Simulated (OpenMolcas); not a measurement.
Excited-state calculation, with input and output: InI (part 1 of 4)

InI (indium iodide (ini)), computed with CASSCF/ANO-RCC-VDZP, DKH2 (OpenMolcas 26.06).

The geometry comes from this level: GFN2-xTB.

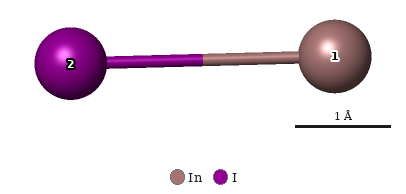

The input geometry (ball-and-stick view, seen at a tilt; atoms are numbered from 1 in the order of the input). Sticks mark near contacts.

### Results in brief

```tsv
quantity	value
outcome	converged
total energy	−12988.048989 hartree
CASSCF energy	−12988.048989 hartree
hardware	1 thread of Arm Neoverse V2, 24 GiB of memory available, shared host
wall time	32 s
peak memory	0.4 GiB
```

Also noted for this run: an active orbital turned away from the chosen space.

### Input file
```
&GATEWAY
Coord
input.xyz
Basis
ANO-RCC-MB
Group
NoSym
&SEWARD
&RASSCF
FileOrb
$CurrDir/step1.ScfOrb
Spin
1
Nactel
6 0 0
Inactive
48
Ras2
6
CIRoot
3 3 1
OrbListing
Nothing
>>> COPY $Project.RunFile RUNFIL1
>>> COPY $Project.RasOrb INPORB
&GATEWAY
Coord
input.xyz
Basis
ANO-RCC-VDZP
Group
NoSym
RICD
&SEWARD
>>> COPY $Project.RunFile RUNFIL2
&EXPBAS
&RASSCF
FileOrb
$Project.ExpOrb
Spin
1
Nactel
6 0 0
Inactive
48
Ras2
6
CIRoot
3 3 1
OrbListing
Nothing
OrbAppear
Compact
```

### File input.xyz
```
2

In     0.000000     0.000000     0.000000
I      0.000000     0.000000     2.789210
```

Launch command:
```bash
export MOLCAS_MEM=1860
pymolcas step2.inp > step2.log
```

### Log
```
--- Start Module: gateway ---

                                              &GATEWAY

                       available to each process: 1.9 GB of memory, 1 thread

++    Symmetry information:
      ---------------------

                    Character Table for C1

                             E
                    a        1  x, y, xy, Rz, z, xz, Ry, yz, Rx, I
--

++    Basis set information:
      ----------------------

      Basis set label: IN.ANO-RCC...5S4P2D.

      Electronic valence basis set:
      ------------------
      Associated Effective Charge  49.000000 au
      Associated Actual Charge     49.000000 au
      Nuclear Model: Point charge

      Shell  nPrim  nBasis  Cartesian Spherical Contaminant
         s      22       5        X
         p      19       4        X
         d      13       2                 X

      Basis set label: I.ANO-RCC...5S4P2D.

      Electronic valence basis set:
      ------------------
      Associated Effective Charge  53.000000 au
      Associated Actual Charge     53.000000 au
      Nuclear Model: Point charge

      Shell  nPrim  nBasis  Cartesian Spherical Contaminant
         s      22       5        X
         p      19       4        X
         d      13       2                 X
--

++    Molecular structure info:
      -------------------------

                    ************************************************
                    **** Cartesian Coordinates / bohr, angstrom ****
                    ************************************************

     Center  Label                x              y              z                     x              y              z
        1      IN1              0.000000       0.000000       0.000000              0.000000       0.000000       0.000000
        2      I2               0.000000       0.000000       5.270843              0.000000       0.000000       2.789210
--

            Nuclear Potential Energy            492.71055811 au

--- Stop Module: gateway /rc=_RC_ALL_IS_WELL_ ---

--- Start Module: seward ---

                                              &SEWARD

                       available to each process: 1.9 GB of memory, 1 thread

               SEWARD will generate:
                  Multipole Moment integrals up to order  2
                  Kinetic Energy integrals
                  Nuclear Attraction integrals (point charge)
                  One-Electron Hamiltonian integrals
                  Velocity integrals
                  Relativistic Douglas-Kroll-Hess integrals:
                    - Parametrization         : EXP
                    - DKH order of Hamiltonian: 2
                    - DKH order of Properties : 0
                         - multipole moment operators
                         - electric potential operators
                         - contact operators
                  Orbital angular momentum around (  0.0000   0.0000   2.7662 )
                  Velocity quadrupole around (  0.0000   0.0000   2.7662 )
                  Atomic mean-field integrals
                  Two-Electron Repulsion integrals

                   Integrals are discarded if absolute value <: 1.00E-14
                   Integral cutoff threshold is set to       <: 1.00E-16

            Nuclear Potential Energy            492.71055811 au

      Basis set specifications :
      Symmetry species         a
      Basis functions           54

--- Stop Module: seward /rc=_RC_ALL_IS_WELL_ ---
--- Module seward spent 4 seconds ---

--- Start Module: rasscf ---

                                              &RASSCF

                       available to each process: 1.9 GB of memory, 1 thread

      Header of the ONEINT file:
      --------------------------

      OrdInt status: non-squared

      Cartesian coordinates in angstrom:
      -----------------------------------------------------
      No.  Label        X            Y            Z
      -----------------------------------------------------
       1   IN1        0.00000000   0.00000000   0.00000000
       2   I2         0.00000000   0.00000000   2.78921000
      -----------------------------------------------------
      Nuclear repulsion energy =  492.71055811

++    Wave function specifications:
      -----------------------------

      Number of closed shell electrons          96
      Number of electrons in active shells       6
      Max number of holes in RAS1 space          0
      Max nr of electrons in RAS3 space          0
      Number of inactive orbitals               48
      Number of active orbitals                  6
      Number of secondary orbitals               0
      Spin quantum number                      0.0
      State symmetry                             1
--

++    Orbital specifications:
      -----------------------

      Symmetry species                           1
                                                 a
      Frozen orbitals                            0
      Inactive orbitals                         48
      Active orbitals                            6
      RAS1 orbitals                              0
      RAS2 orbitals                              6
      RAS3 orbitals                              0
      Secondary orbitals                         0
      Deleted orbitals                           0
      Number of basis functions                 54
--

++    CI expansion specifications:
      ----------------------------

      Number of CSFs                           175
      Number of spin combinations              210
      Number of determinants                   400
      Number of root(s) required                 3
      Root chosen for geometry opt.              3
      CI roots used                              1     2     3
      weights                                0.333 0.333 0.333
      highest root included in the CI            3
      max. size of the explicit Hamiltonian    175
--

++    Optimization specifications:
      ----------------------------

      RASSCF algorithm: Conventional
      Maximum number of macro iterations       200
      Maximum number of SX iterations          100
      Threshold for RASSCF energy            1.000E-08
      Threshold for max MO rotation          1.000E-01
      Threshold for max BLB element          1.000E-04
      Level shift parameter                  5.000E-01
      Make Quasi-Newton update
--

      The MO-coefficients are taken from the file:
      step1.ScfOrb
      Title: SCF orbitals

      Total molecular charge    0.00

      ************************************************************************************************************************
      *                                            Wave function control section                                             *
      ************************************************************************************************************************

                                         RASSCF iterations: Energy and convergence statistics
                                         ----------------------------------------------------

          iter iter root      energy       change     param      element    value   shift minimum  type update hh:mm:ss
 Nr of preliminary CI iterations:   1
      Total energies have been shifted. Add               -12000.00 au
        1   1    9    0  -987.92306100    0.00E+00   4.86E-02   47  54 1  1.67E-02*  0.21   0.00    SX    NO    0:00:00
        2   1    8    0  -987.92552540   -2.46E-03*  4.11E-02   48  51 1  1.35E-02*  0.21   0.00    SX    NO    0:00:00
        3   1    8    0  -987.92677951   -1.25E-03*  3.22E-02   48  51 1  1.06E-02*  0.21   0.00    SX    NO    0:00:00
        4   1    8    0  -987.92746520   -6.86E-04*  2.40E-02   48  51 1  7.94E-03*  0.21   0.00    SX    NO    0:00:00
        5   1    8    0  -987.92782706   -3.62E-04* -3.35E-02   48  51 1  5.71E-03*  0.21   2.50    LS   YES    0:00:00
        6   1    8    0  -987.92811828   -2.91E-04*  1.87E-02   48  51 1  2.30E-03*  0.22   1.58    LS   YES    0:00:00
        7   1    8    0  -987.92816512   -4.68E-05* -2.10E-03   47  51 1  1.43E-03*  0.22   1.04    QN   YES    0:00:00
        8   1    7    0  -987.92817077   -5.65E-06* -1.82E-03   47  51 1  7.02E-04*  0.22   1.87    LS   YES    0:00:00
        9   1    6    0  -987.92817232   -1.56E-06* -6.19E-04   48  54 1 -2.03E-04*  0.22   1.01    QN   YES    0:00:00
       10   1    6    0  -987.92817245   -1.30E-07* -1.84E-04   48  54 1 -7.92E-05   0.22   1.20    QN   YES    0:00:00
       11   1    5    0  -987.92817247   -1.26E-08*  6.47E-05   48  54 1 -2.14E-05   0.22   1.27    QN   YES    0:00:00
       12   1    5    0  -987.92817247   -1.18E-09   6.63E-05   42  54 1 -6.12E-06   0.22   1.13    QN   YES    0:00:00
      Convergence after 12 iterations
       13   1    5    0  -987.92817247   -1.75E-10   6.63E-05   42  54 1 -2.62E-06   0.22   1.13    QN   YES    0:00:00

      ************************************************************************************************************************
                                                      Wave function printout:
                       occupation of active orbitals, and spin coupling of open shells (u,d: Spin up or down)
      ************************************************************************************************************************

      Note: transformation to natural orbitals
      has been made, which may change the order of the CSFs.

      printout of CI-coefficients larger than  0.05 for root  1
      energy=  -12988.023894
      conf/sym  111111     Coeff  Weight
             1  222000  -0.96384 0.92898
             4  22u00d   0.16341 0.02670
             6  2u20d0   0.11084 0.01229
             8  u22d00   0.11084 0.01229
            16  220002   0.08391 0.00704
            49  2uu0dd  -0.05138 0.00264
            51  u2ud0d  -0.05138 0.00264

      printout of CI-coefficients larger than  0.05 for root  2
      energy=  -12987.880311
      conf/sym  111111     Coeff  Weight
             2  22ud00   0.96140 0.92429
             3  22u0d0   0.24261 0.05886
            14  220u0d   0.08980 0.00806
            23  u2d200   0.05810 0.00338

      printout of CI-coefficients larger than  0.05 for root  3
      energy=  -12987.880311
      conf/sym  111111     Coeff  Weight
             2  22ud00  -0.24261 0.05886
             3  22u0d0   0.96140 0.92429
            15  2200ud   0.08980 0.00806
            19  2ud020   0.05810 0.00338

      Natural orbitals and occupation numbers for root  1
      sym 1:   1.988187   1.988187   1.965916   0.012745   0.012745   0.032219

      Natural orbitals and occupation numbers for root  2
      sym 1:   1.998264   1.998575   1.000819   0.999029   0.001121   0.002192

      Natural orbitals and occupation numbers for root  3
      sym 1:   1.998575   1.998264   1.000819   0.001121   0.999029   0.002192

      ************************************************************************************************************************
      *                                                    Final results                                                     *
      ************************************************************************************************************************

++    Final optimization conditions:
      ------------------------------

      Average CI energy                          -12987.92817247
      RASSCF energy for state  3                 -12987.88031147
      Super-CI energy                                -0.00000000
      RASSCF energy change                           -0.00000000
      Max change in MO coefficients               6.526E-05
      Max non-diagonal density matrix element     6.628E-05
      Maximum BLB matrix element                 -2.619E-06
      (orbital pair  42,  54 in symmetry   1)
      Norm of electronic gradient            1.386E-02
--

      Final state energy(ies):
      ------------------------

::    RASSCF root number  1 Total energy: -12988.02389447
::    RASSCF root number  2 Total energy: -12987.88031147
::    RASSCF root number  3 Total energy: -12987.88031147
      Von Neumann Entropy (Root   1) =  0.23028

      Mulliken population analysis for root number:  1
      -----------------------------------------------

++    Molecular charges:
      ------------------

      Mulliken charges per centre
      ---------------------------

                IN1     I2
      Total   48.6490 53.3510

      N-E      0.3510 -0.3510

      Total electronic charge=  102.000000

      Total            charge=   -0.000000
--

      Expectation values of various properties for root number:  1
      -----------------------------------------------------------

++    Molecular properties:
      ---------------------

      Charge (e):
                      =   -0.0000
      Dipole Moment (debye):
      Origin of the operator (angstrom)=    0.0000    0.0000    1.4638
                   X=  7.4822E-05               Y= -1.0427E-04               Z= -3.4177E+00           Total=  3.4177E+00
      Quadrupole Moment (debye*angstrom):
      Origin of the operator (angstrom)=    0.0000    0.0000    1.4638
                  XX= -5.2183E+01              XY= -9.5420E-09              XZ= -1.1142E-04              YY= -5.2183E+01
                  YZ=  1.5527E-04              ZZ= -5.7015E+01
      In traceless form (debye*angstrom)
                  XX=  2.4159E+00              XY= -1.4313E-08              XZ= -1.6713E-04              YY=  2.4159E+00
                  YZ=  2.3290E-04              ZZ= -4.8318E+00
--

      LoProp population analysis for root number:  1
      -----------------------------------------------

++    LoProp analysis:
      ----------------

++    Static properties:
      ------------------

      LoProp Charges per center

                   IN1      I2
      Nuclear     49.0000  53.0000
      Electronic -48.7776 -53.2224

      Total        0.2224  -0.2224
--

      Natural Bond Order analysis for root number:  1

++    Natural Bond Order analysis
      ---------------------------
      Based on LoProp computed density
      -------------------------------------------------------------------------------------
      Atom A       Atom B       Bond Order
      -------------------------------------------------------------------------------------
      NBO located      1.016 non-bonded electrons on atom IN1
      NBO located      0.997 non-bonded electrons on atom IN1
      NBO located      0.998 non-bonded electrons on atom IN1
      NBO located      0.999 non-bonded electrons on atom IN1
      NBO located      0.999 non-bonded electrons on atom IN1
      NBO located      0.999 non-bonded electrons on atom IN1
      NBO located      1.000 non-bonded electrons on atom IN1
      NBO located      1.000 non-bonded electrons on atom IN1
      NBO located      1.000 non-bonded electrons on atom IN1
      NBO located      1.000 non-bonded electrons on atom IN1
      NBO located      1.000 non-bonded electrons on atom IN1
      NBO located      1.000 non-bonded electrons on atom IN1
      NBO located      1.000 non-bonded electrons on atom IN1
      NBO located      1.000 non-bonded electrons on atom IN1
      NBO located      1.000 non-bonded electrons on atom IN1
      NBO located      1.000 non-bonded electrons on atom IN1
      NBO located      1.000 non-bonded electrons on atom IN1
      NBO located      1.000 non-bonded electrons on atom IN1
      NBO located      1.000 non-bonded electrons on atom IN1
      NBO located      1.000 non-bonded electrons on atom IN1
      NBO located      1.000 non-bonded electrons on atom IN1
      NBO located      1.000 non-bonded electrons on atom IN1
      NBO located      1.000 non-bonded electrons on atom IN1
      NBO located      1.000 non-bonded electrons on atom IN1
      NBO located      0.969 non-bonded electrons on atom I2
      NBO located      0.969 non-bonded electrons on atom I2
      NBO located      1.001 non-bonded electrons on atom I2
      NBO located      1.001 non-bonded electrons on atom I2
      NBO located      0.999 non-bonded electrons on atom I2
      NBO located      1.000 non-bonded electrons on atom I2
      NBO located      1.000 non-bonded electrons on atom I2
      NBO located      1.000 non-bonded electrons on atom I2
      NBO located      1.000 non-bonded electrons on atom I2
      NBO located      1.000 non-bonded electrons on atom I2
      NBO located      1.000 non-bonded electrons on atom I2
      NBO located      1.000 non-bonded electrons on atom I2
      NBO located      1.000 non-bonded electrons on atom I2
      NBO located      1.000 non-bonded electrons on atom I2
      NBO located      1.000 non-bonded electrons on atom I2
      NBO located      1.000 non-bonded electrons on atom I2
      NBO located      1.000 non-bonded electrons on atom I2
      NBO located      1.000 non-bonded electrons on atom I2
      NBO located      1.000 non-bonded electrons on atom I2
      NBO located      1.000 non-bonded electrons on atom I2
      NBO located      1.000 non-bonded electrons on atom I2
      NBO located      1.000 non-bonded electrons on atom I2
      NBO located      1.000 non-bonded electrons on atom I2
      NBO located      1.000 non-bonded electrons on atom I2
      NBO located      1.000 non-bonded electrons on atom I2
      NBO located      1.000 non-bonded electrons on atom I2
      The remaining    1.194 electrons are to be considered as diffuse
--

--

      Von Neumann Entropy (Root   2) =  1.01915

      Mulliken population analysis for root number:  2
      -----------------------------------------------

++    Molecular charges:
      ------------------

      Mulliken charges per centre
      ---------------------------

                IN1     I2
      Total   48.9749 53.0251

      N-E      0.0251 -0.0251
```
